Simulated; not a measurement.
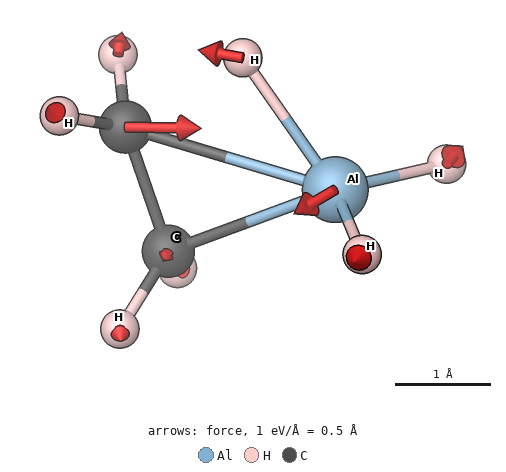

Starting geometry of C2H7Al with the computed forces as red arrows. The picture is a ball-and-stick view, seen at a tilt.

The reaction that was planned forms Al1–C5, H2–C6 and breaks Al1–H2 (atoms numbered from 1 in input order).

These are results of RKS PBE0-D4/def2-SVP, not measurements. Set-up: held fixed: the distance between atoms 1 (Al) and 5 (C), the distance between atoms 2 (H) and 6 (C), the distance between atoms 1 (Al) and 2 (H), counting from 1; force threshold 0.04 eV/Å; at most 150 steps.

Q: What follows when this structure is relaxed?

A: It isn't relaxed: the largest force vector, on a C atom, is 1.73 eV/Å. The final displacements follow the starting forces only in part (cosine between the two patterns 0.39). An H atom moves most after the best rigid fit: 0.20 Å. Largest moves by element: H 0.20 Å, C 0.07 Å, Al 0.07 Å. Some distances before and after: Al–C 2.377 → 2.277 Å, Al–H 1.541 → 1.586 Å, C–H 1.081 → 1.096 Å. Among the angles between lasting bonds that change: H–Al–H 119.1° → 130.3°, H–Al–H 111.3° → 103.4°, H–Al–C 120.6° → 114.4°. The energy falls by 4.56 kcal/mol in 4 geometry steps. Largest force component left free by the constraints: 0.76 eV/Å at the start, 0.022 eV/Å at the end. Cost: 9 s on 2 threads of Arm Neoverse V1, on a shared host.
